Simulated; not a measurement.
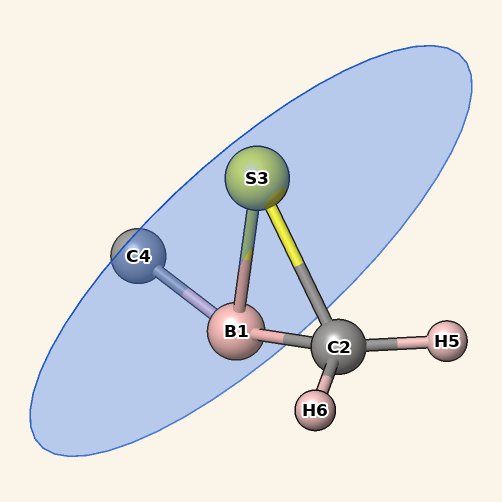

A disc through the centre of mass is drawn in. Distant atoms are faded towards the background colour. State: charge −1, singlet. Computed geometry: PBE-D4/def2-SVPD optimisation. No frequency run is at hand to confirm it as a minimum.

Q: Is the plane of the disc a mirror plane of the structure?

A: No. The point group is Cs, with 1 mirror plane, and this plane isn't one of its mirror planes.

Timing: the run behind this (6 atoms in its input) took 13 s (wall time) on 2 threads of Intel Xeon Platinum 8559C. The host was shared with other jobs. The program was a development build.
